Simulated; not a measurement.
# 1T-HgBrI monolayer in a perpendicular field, part 2 of 2

Aim: how the 1T-HgBrI monolayer screens a field along its normal, and what the field does to its bands. A positive field points along +c.

Plane-wave DFT, PBE-D3(BJ), built-in PAW.

So far. Step 2 (Relaxing the slab): The lattice constant a goes from 3.576 to 4.186 Å.

## 3. Atoms held, field 0

A sawtooth potential applies the field, turning back in the middle of the vacuum. With the dipole correction the typed value is the field outside the slab. The induced dipole is small, so the SCF threshold is tight.

The cell differs from the one that the last finished run ended in (c 37.047 → 21.354 Å).

input.yaml reads:

```yaml
crystal:
  lattice:
    - [4.1861099415, 0.0, 0.0]
    - [-2.0930549707, 3.6252775524, 0.0]
    - [0.0, 0.0, 21.3542108117]
  atoms:
    - { symbol: I, position: [0.6666666667, 0.3333333333, 0.4214625434] }
    - { symbol: Hg, position: [0.0, 0.0, 0.5052456005] }
    - { symbol: Br, position: [0.3333333333, 0.6666666667, 0.5785374566] }
kpoints:
  mp_grid: { grid: [18, 18, 1] }
  band_path:
    path: [[0, 0, 0], [0.5, 0, 0], [0.33333333, 0.33333333, 0], [0, 0, 0]]
    npoints: 16
hamiltonian:
  xc: pbe
  dispersion: d3bj
scf:
  occupations: { method: fermi_dirac, width: 0.02585 }
  convergence: { dr2_threshold: 1.0e-10 }
efield:
  axis: 3
  dipole_correction: true
  ramp_position: 0.97
  ramp_width: 0.06
  amplitude: 0
output:
  dos: { projected: true, e_range: [-6, 5] }
  write_potential: true
  write_density: true
  volumetric_format: npy
  elf: true
```

Run with:

```sh
$ dft run input.yaml --threads 2 --pin off --max-ram 3072MiB --backend cpu --events-out ev --progress --plain --runs-dir out
```

Numbers of over 12 decimals in the logs are rounded to 6 here.

What it wrote:

```text
[...]
Crystal: 3 atoms, lattice volume = 324.067 Å³
Basis set: ecut = 420 eV, 6269 PW (Γ)
Bands: 27, of which v1, the nominal top of the filled ones, is band 22 counted from 1 (21 counted from 0)
Symmetry: 6 space group operations
[...]
k-points: 37 of 324 (time reversal used)
[...]
SCF iter   1: F=—  HF=-24111.168067 eV  |F-HF|=—  |Δ(HF+E_count)|=         —  Δρ=1.02e-3  dr2=2.59e-2  ethr=1.77e-3  p=-0.061 e·Å  D=-3.43e-2 V/Å  ΔV_dip=0.73 eV  dr2_dipole=5.99e-3  V_vac-E_F(+/−)=5.84/5.10 eV  ⟨swp⟩=14.0  Hψ=6773  notcnv=0
efield: sawtooth ramp at fractional position 0.9700 (set: `efield.ramp_position`, or a place that a band, a saddle search or an elastic batch's reference lends), width 0.0600; the density the first Hamiltonian is built on has a dipole p = -0.061 e·Å; the dipole correction subtracts the counter field D = -3.43e-2 V/Å, which shifts the + side's vacuum level by +0.73 eV against the − side's; the planar-averaged density in the ramp window peaks in size at 7.8e-6 e/Å³
[...]
SCF iter   2: F=—  HF=-24111.169631 eV  |F-HF|=—  |Δ(HF+E_count)|=   1.56e-3  Δρ=9.61e-4  dr2=2.19e-2  ethr=5.88e-5  p=-0.023 e·Å  D=-1.27e-2 V/Å  ΔV_dip=0.27 eV  dr2_dipole=5.49e-3  V_vac-E_F(+/−)=5.60/5.32 eV  ⟨swp⟩=4.0  Hψ=2144  notcnv=0  defer=37
[...]
SCF iter  10: F=-24111.166135 eV  HF=-24111.166135 eV  |F-HF|=3.27e-11  |Δ(HF+E_count)|=  2.91e-11  Δρ=5.11e-8  dr2=1.85e-11  ethr=1.00e-12  p=-0.040 e·Å  D=-2.21e-2 V/Å  ΔV_dip=0.47 eV  dr2_dipole=3.39e-12  V_vac-E_F(+/−)=5.71/5.23 eV  ⟨swp⟩=11.3  Hψ=3330  notcnv=0
SCF 1 converged in 10 iterations: F = -24111.166135 eV  dr2 = 1.85e-11
[...]
NSCF: frozen V_eff on 49 k-points
efield: sawtooth ramp at fractional position 0.9700 (kept from the solve that this one continues, or follows in the run), width 0.0600; the density the first Hamiltonian is built on has a dipole p = -0.040 e·Å; the dipole correction subtracts the counter field D = -2.21e-2 V/Å, which shifts the + side's vacuum level by +0.47 eV against the − side's; the planar-averaged density in the ramp window peaks in size at 7.6e-6 e/Å³
[...]
SCF converged after 10 iterations
Free energy (F): -24111.166135 eV
[...]
Internal energy: -24111.166135 eV  (E = F + TS)
E sigma→0 (E₀):  -24111.166135 eV
Fermi energy:    -1.741121 eV
Dipole field:    D = -0.022132 V/Å  (p = -0.039637 e·Å, saw-weighted, corrected)
Work function:   Φ+ = 5.7070 eV   Φ− = 5.2344 eV
Levels:          The Fermi level and band energies are counted from a zero that moves with the ramp; work functions are not
[...]
--- Band table (eV; the first three rows and the last of 37) ---
  k-point 0: bands = [... 18 lower, -3.5915, -3.5915, -2.5312, -2.5312, -0.8378, 1.9973, 3.1374, 3.5967, ... 1 higher]
  k-point 1: bands = [... 18 lower, -3.6723, -3.6102, -2.6511, -2.5482, -0.7543, 2.1258, 3.1414, 3.5985, ... 1 higher]
  k-point 2: bands = [... 18 lower, -3.7719, -3.6660, -2.9484, -2.5934, -0.5675, 2.4296, 3.1193, 3.5996, ... 1 higher]
  k-point 36: bands = [... 18 lower, -4.9517, -4.8383, -3.4406, -3.1380, -0.4476, 3.4207, 3.9534, 5.0225, ... 1 higher]
```

Run time: 9.6 s. Hardware: 2 threads of AMD EPYC 9R45, shared host; peak memory 0.76 GiB.

Numbers from this step:

* gap on the k-mesh: 1.574 eV
* dipole along the normal: -0.03964 e·Å
* gap along the path: 1.574 eV
* smallest direct gap along the path: 1.693 eV
* step between the vacuum levels: 0.4726 eV
* ionisation energy, upper face: 6.497 eV
* electron affinity, upper face: 4.923 eV
* ionisation energy, lower face: 6.025 eV
* gap, the smaller of path and mesh: 1.574 eV

Running mean over a fixed 2.5 Å (it still follows the layers) of the planar mean; the ramp of the sawtooth is left out. Electron's electrostatic potential energy less the Fermi level against z:

| z (Å) | electron's electrostatic potential energy less the Fermi level (eV) |
| --- | --- |
| 3 | 5.23 |
| 4 | 5.23 |
| 5 | 5.23 |
| 6 | 5.19 |
| 7 | 4.45 |
| 8 | 2.01 |
| 9 | -0.773 |
| 10 | -3.27 |
| 11 | -4.32 |
| 12 | -3.80 |
| 13 | -0.0395 |
| 14 | 4.32 |
| 15 | 5.65 |
| 16 | 5.70 |
| 17 | 5.71 |
| 18 | 5.71 |

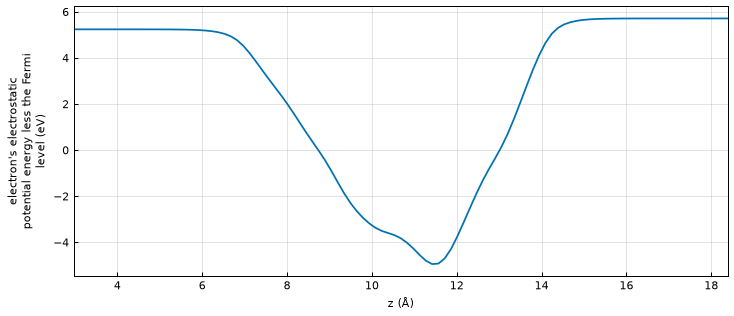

Electron's electrostatic potential energy less the Fermi level, plotted against z.

The density of states has structure finer than the step of the table below, so its rows give means over 0.5 eV, whole bins alone (the curve runs from -6 to 2.77 eV). Peaks (eV: height): -5.06: 13.8, -2.69: 8.14, -2.00: 6.27, -1.70: 9.07, -1.59: 9.73, -1.34: 13.8, 1.28: 9.59.

Density of states against energy, zero at the Fermi level of the run, which the smearing sets inside the gap; means over each step:

| energy (eV) | density of states (states/eV a cell) |
| --- | --- |
| -5.5 | 0 |
| -5.0 | 3.77 |
| -4.5 | 0.349 |
| -4.0 | 0.391 |
| -3.5 | 1.94 |
| -3.0 | 2.71 |
| -2.5 | 4.54 |
| -2.0 | 2.39 |
| -1.5 | 5.63 |
| -1.0 | 2.46 |
| -0.5 | 0 |
| 0.0 | 0 |
| 0.5 | 0 |
| 1.0 | 1.96 |
| 1.5 | 2.11 |
| 2.0 | 0 |

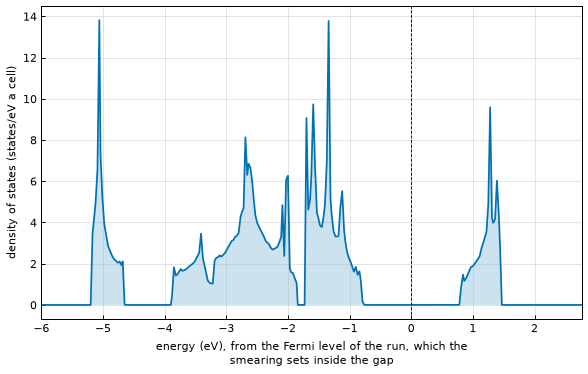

Density of states, plotted against energy.

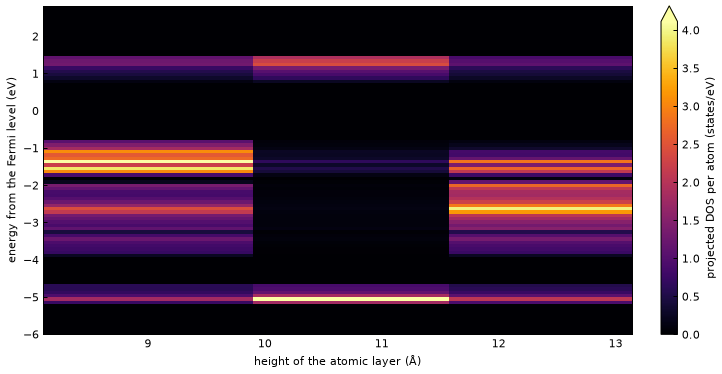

Projected DOS per atom over height of the atomic layer and energy from the Fermi level. Layers: I Hg Br from below.

The electronic bands at the labelled points (eV, zero at the Fermi level of the run, which the smearing sets inside the gap):

| point | band 19 | band 20 | band 21 | band 22 | band 23 | band 24 | band 25 | band 26 |
| --- | --- | --- | --- | --- | --- | --- | --- | --- |
| Γ | -1.85 | -1.85 | -0.79 | -0.79 | 0.90 | 3.74 | 4.88 | 5.34 |
| M | -2.68 | -2.60 | -1.38 | -1.11 | 0.78 | 4.29 | 5.75 | 6.22 |
| K | -3.21 | -3.10 | -1.70 | -1.40 | 1.29 | 5.16 | 5.69 | 6.76 |
| Γ | -1.85 | -1.85 | -0.79 | -0.79 | 0.90 | 3.74 | 4.88 | 5.34 |

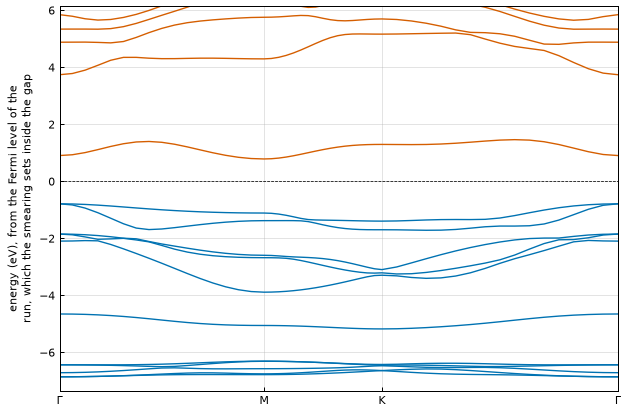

Electronic bands along the path; lines of filled and empty bands in two colours.

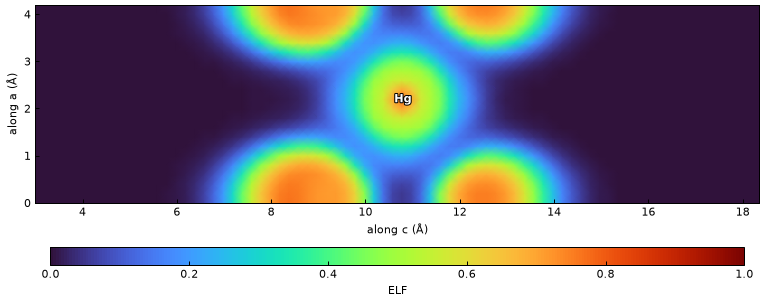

ELF in the ca plane at fractional y = 0.000, with atoms of Hg within 0.2 Å of it. It is the smooth field of the valence electrons, not physical close to the nuclei. The map starts off the cell's origin, so that atoms lie inside it. The far vacuum is left out of the map.

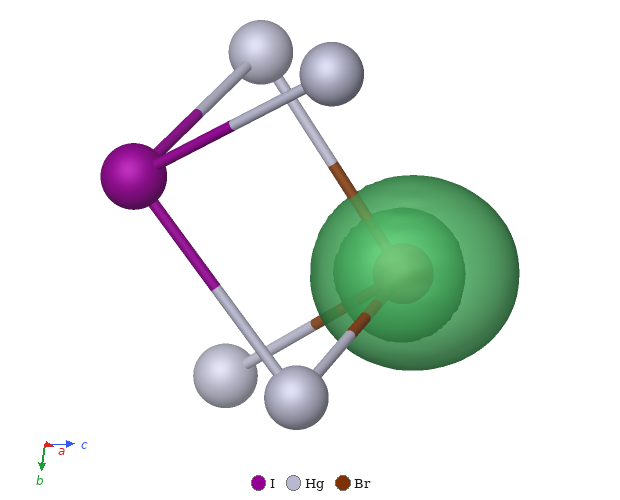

Surface of ELF = 0.83.

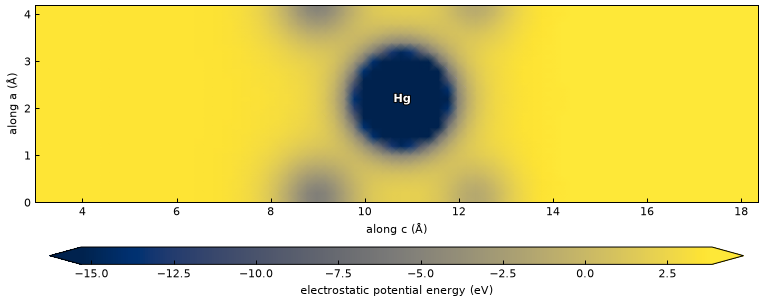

Electrostatic potential energy in the ca plane at fractional y = 0.000, with atoms of Hg within 0.2 Å of it. With pseudopotentials it is smooth inside the atoms' cores, unlike the true potential. The map starts off the cell's origin, so that atoms lie inside it. The far vacuum is left out of the map.

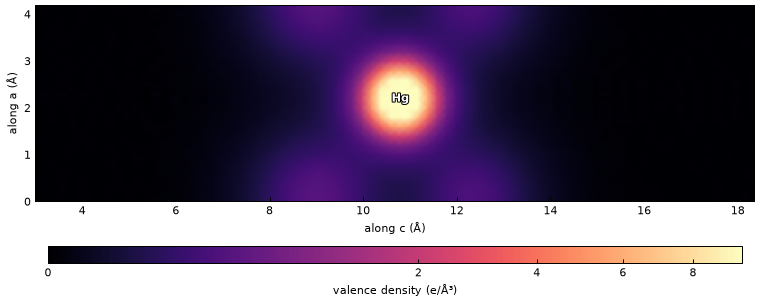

Valence density in the ca plane at fractional y = 0.000, with atoms of Hg within 0.2 Å of it. It is the smooth field of the valence electrons, not physical close to the nuclei. The map starts off the cell's origin, so that atoms lie inside it. The colour scale is stretched toward low values. The far vacuum is left out of the map.

The gap is 1.57 eV, with the valence edge 6.50 eV and the conduction edge 4.92 eV under the upper vacuum level. Spin-orbit coupling, left out in this run, matters for the bands of elements this heavy.

## 4. Single point, field 0.1 V/Å

Changes to input.yaml since step 3:

```diff
@@ -25,5 +25,4 @@
   ramp_width: 0.06
-  amplitude: 0
+  amplitude: 0.1
 output:
-  dos: { projected: true, e_range: [-6, 5] }
   write_potential: true
@@ -31,2 +30 @@
   volumetric_format: npy
-  elf: true
```

What it wrote:

```text
[...]
Crystal: 3 atoms, lattice volume = 324.067 Å³
Basis set: ecut = 420 eV, 6269 PW (Γ)
Bands: 27, of which v1, the nominal top of the filled ones, is band 22 counted from 1 (21 counted from 0)
Symmetry: 6 space group operations
[...]
k-points: 37 of 324 (time reversal used)
[...]
k-point 0: bands = [... 18 lower, -3.5895, -3.5895, -2.5540, -2.5540, -0.8496, 1.9804, 2.8547, 3.7507, ... 1 higher]
  k-point 1: bands = [... 18 lower, -3.6702, -3.6083, -2.6735, -2.5708, -0.7661, 2.1087, 2.8707, 3.7789, ... 1 higher]
  k-point 2: bands = [... 18 lower, -3.7762, -3.6646, -2.9701, -2.6155, -0.5791, 2.4134, 2.8997, 3.6143, ... 1 higher]
  k-point 36: bands = [... 18 lower, -4.9616, -4.8487, -3.4472, -3.1572, -0.4603, 3.3977, 3.9348, 4.9873, ... 1 higher]
[key lines of the parts left out:]
SCF converged after 11 iterations
Free energy (F): -24111.164356 eV
Fermi energy:    -1.758630 eV
Dipole field:    D = 0.002263 V/Å  (p = 0.004053 e·Å, saw-weighted, corrected)
```

It took 9.8 s on 2 threads; peak memory 0.77 GiB.

The dipole is 0.00405 e·Å, 0.0437 e·Å from its value without field, and the gap 1.584 eV.

## 5. Atoms held, field -0.1 V/Å

Changes to input.yaml since step 4:

```diff
@@ -25,3 +25,3 @@
   ramp_width: 0.06
-  amplitude: 0.1
+  amplitude: -0.1
 output:
```

What it wrote:

```text
[...]
Crystal: 3 atoms, lattice volume = 324.067 Å³
Basis set: ecut = 420 eV, 6269 PW (Γ)
Bands: 27, of which v1, the nominal top of the filled ones, is band 22 counted from 1 (21 counted from 0)
Symmetry: 6 space group operations
[...]
k-points: 37 of 324 (time reversal used)
[...]
k-point 0: bands = [... 18 lower, -3.5946, -3.5946, -2.5092, -2.5092, -0.8272, 2.0105, 3.3255, 3.3900, ... 1 higher]
  k-point 1: bands = [... 18 lower, -3.6754, -3.6131, -2.6293, -2.5263, -0.7438, 2.1384, 3.3249, 3.4003, ... 1 higher]
  k-point 2: bands = [... 18 lower, -3.7676, -3.6684, -2.9273, -2.5720, -0.5570, 2.4382, 3.2534, 3.4753, ... 1 higher]
  k-point 36: bands = [... 18 lower, -4.9431, -4.8287, -3.4345, -3.1195, -0.4359, 3.4414, 3.9692, 5.0480, ... 1 higher]
[key lines of the parts left out:]
SCF converged after 11 iterations
Free energy (F): -24111.172282 eV
Fermi energy:    -1.724444 eV
Dipole field:    D = -0.046511 V/Å  (p = -0.083296 e·Å, saw-weighted, corrected)
```

It took 9.2 s on 2 threads; peak memory 0.77 GiB; 18 s of CPU time.

The dipole is -0.0833 e·Å, -0.0437 e·Å from its value without field, and the gap 1.563 eV.

## 6. Response, atoms held

This step: plane-wave DFT, PBE-D3(BJ), built-in PAW; response to a field along the normal, atoms held.

The dipoles give the slope, and the difference of two potentials shows where the field is screened.

This step gave:

- equivalent conductor thickness p/(ε₀AE): 5.208 Å
- distance between the outer atoms: 3.354 Å

Table of dipole of the cell by applied field:

| applied field (V/Å) | dipole of the cell (e·Å) |
| --- | --- |
| -0.1000 | -0.0833 |
| 0.0000 | -0.0396 |
| 0.1000 | 0.00405 |

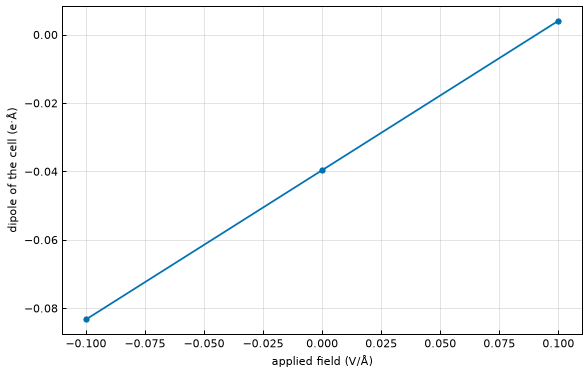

Dipole of the cell against applied field.

Local field over the applied field, running mean. From the potentials at -0.1 and 0.1 V/Å; running mean over 2.5 Å. Local field over applied field against z:

| z (Å) | local field over applied field |
| --- | --- |
| 5 | 0.995 |
| 6 | 0.958 |
| 7 | 0.775 |
| 8 | 0.438 |
| 9 | 0.150 |
| 10 | 0.0883 |
| 11 | 0.104 |
| 12 | 0.171 |
| 13 | 0.418 |
| 14 | 0.748 |
| 15 | 0.951 |
| 16 | 0.995 |
| 17 | 1.000 |

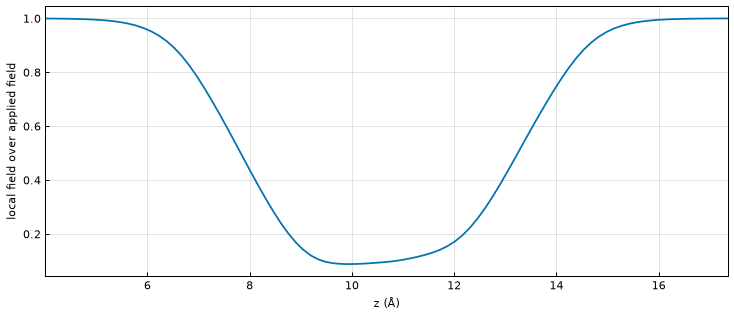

Local field over applied field, plotted against z.

Electrons, planar mean, per unit field. Table of induced electron density by z:

| z (Å) | induced electron density (e/Å³ per V/Å) |
| --- | --- |
| 5 | 2.1e-5 |
| 6 | 2.0e-4 |
| 7 | 0.00136 |
| 8 | 0.00335 |
| 9 | 7.6e-4 |
| 10 | -7.1e-4 |
| 11 | 4.7e-4 |
| 12 | -5.6e-4 |
| 13 | -0.00273 |
| 14 | -0.00165 |
| 15 | -2.3e-4 |
| 16 | -2.1e-5 |
| 17 | -1.7e-6 |

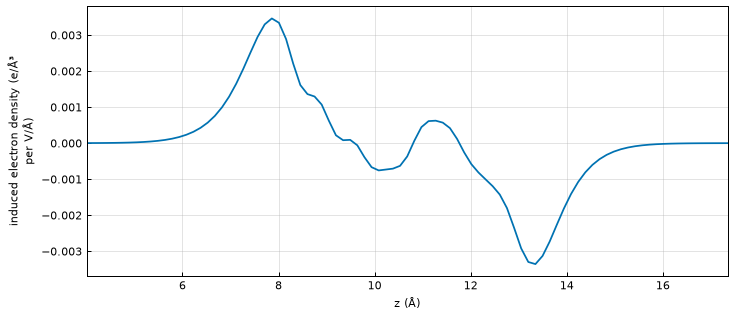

Induced electron density, plotted against z.

The smaller of the gaps on the path and on the k-mesh, counted as 0 under 0.03 eV. Table of gap by applied field:

| applied field (V/Å) | gap (eV) |
| --- | --- |
| -0.1000 | 1.56 |
| 0.0000 | 1.57 |
| 0.1000 | 1.58 |

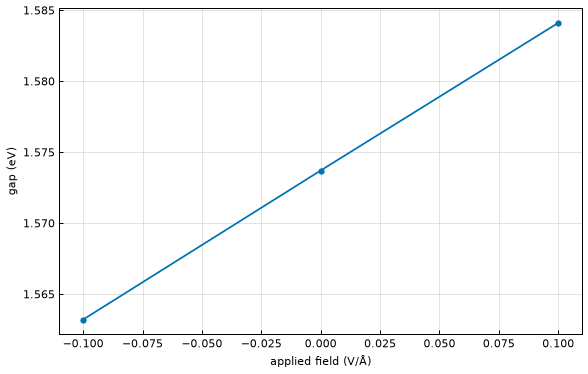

Gap against applied field.

By hand: between -0.1 and 0.1 V/Å the dipole changes by 0.08735 e·Å, a slope of 0.4367 e·Å²/V. A perfect conductor of thickness t has p = ε₀AEt, so t = 180.95 × 0.4367 / 15.176 = 5.21 Å (e/ε₀ = 180.95 V·Å, A in Å²).

The induced dipole is that of a conductor 5.21 Å thick.

## 7. Summary of results

| Item | Value |
| --- | --- |
| gap without field | 1.57 eV |
| ionisation energy, upper face | 6.50 eV |
| electron affinity, upper face | 4.92 eV |
| step between the vacuum levels | 0.473 eV |
| equivalent conductor thickness, atoms held | 5.21 Å |

The induced dipole equals that of a perfect conductor 5.21 Å thick, while the outer atoms lie 3.35 Å apart; an out-of-plane ε follows only once a thickness t is chosen, by 1 − 1/ε = 5.21 Å / t. The two faces differ: the vacuum level above lies 0.47 eV higher than the one below. The gap goes from 1.57 eV to 1.56 eV at -0.1 V/Å. Semilocal functionals give gaps that are too small, and excitons are not included. Spin-orbit coupling is left out, which matters for the bands of elements this heavy.

[Logs are printed without paths, hosts, clocks, repeated set-up lines and the standing remarks that a program may print on its own settings, such as how far it seeks lower states.]

[Hosts, paths, dates, database ids (printed as entryN), source tags and the programs' standing remarks are cut or masked in the printed files.]

[Maps of the electrostatic potential energy from the program leave out the sawtooth potential of an applied field or a dipole correction, so their vacuum need not be flat; planar profiles and work functions include it.]
